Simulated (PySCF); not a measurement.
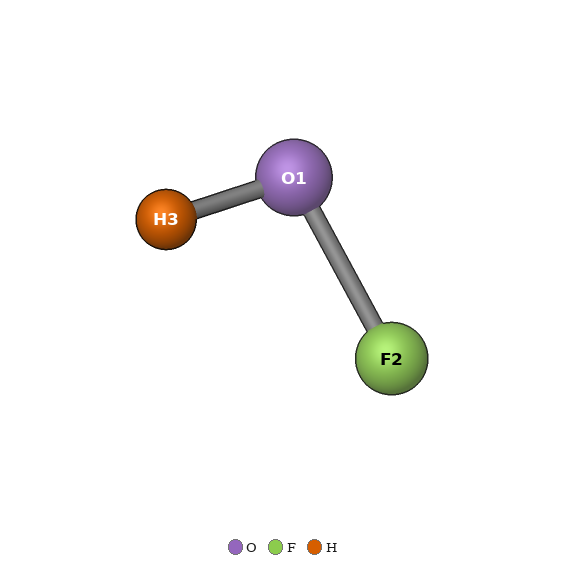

Computed geometry: PBE0-D3(BJ)/def2-SVP optimisation. No frequency run is at hand to confirm it as a minimum. Method: delta-SCF UKS PBE0, pcX-2 on the ionised atom, pcseg-1 elsewhere, spin-free X2C (PySCF 2.14.0).

Give the core-electron binding energies (to vacuum) of O1 1s, F2 1s.

```json
{"atom": "O1", "level": "1s", "binding energy (eV)": "541.8"}
{"atom": "F2", "level": "1s", "binding energy (eV)": "693.5"}
```

Cost: the PySCF run behind this (3 atoms in its input) took 2.4 s of wall time on one thread of Arm Neoverse N1, with a peak memory of 0.27 GiB. The host was shared with other jobs.
